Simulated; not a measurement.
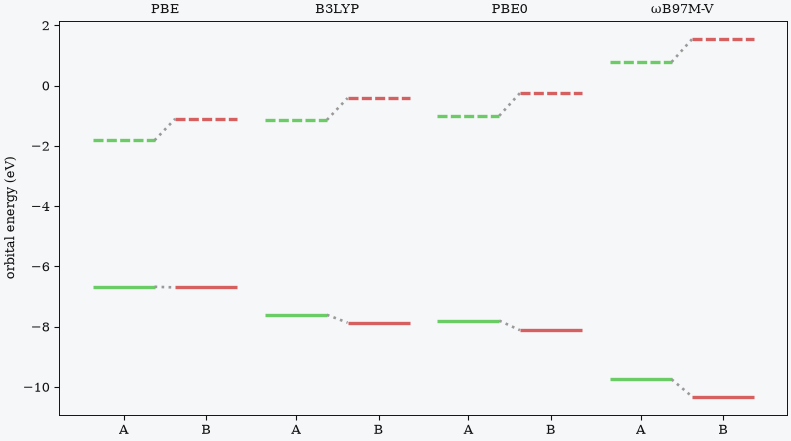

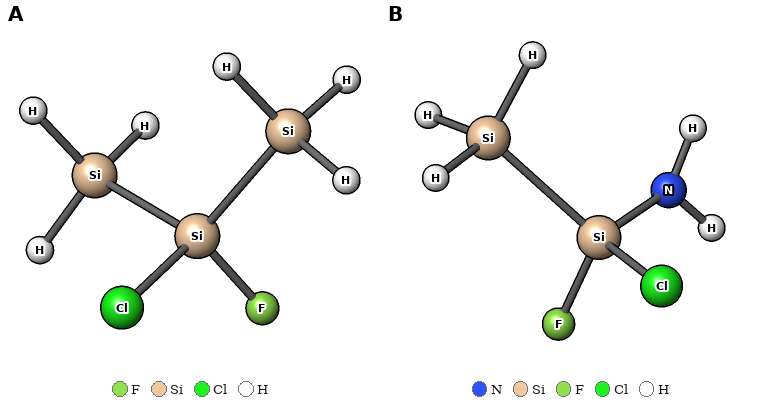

One change: A, Si₃H₆ClF (SMILES F[Si]([SiH3])([SiH3])Cl), becomes B, Si₂NH₅ClF (SMILES N[Si@](F)([SiH3])Cl). SiH₃ on Si is replaced by NH₂. HOMO (solid) and LUMO (dashed) computed in def2-TZVPP at PBE0-D4/def2-TZVP geometries, both minima by their frequencies, gas phase. Empty levels above zero depend strongly on the basis.

> What does the change do to HOMO and LUMO?

PBE: the HOMO falls by 0.02 eV, the LUMO rises by 0.72 eV, and the separation goes from 4.86 to 5.60 eV. B3LYP: the HOMO falls by 0.26 eV, the LUMO rises by 0.73 eV, and the separation goes from 6.47 to 7.45 eV. PBE0: the HOMO falls by 0.32 eV, the LUMO rises by 0.76 eV, and the separation goes from 6.80 to 7.87 eV. ωB97M-V: the HOMO falls by 0.58 eV, the LUMO rises by 0.77 eV, and the separation goes from 10.53 to 11.88 eV.

> Do the functionals agree on the effect?

They agree on the direction for both levels; the HOMO shift lies between −0.58 and −0.02 eV and the LUMO shift between 0.72 and 0.77 eV, while the separations themselves differ by up to 6.3 eV between functionals.
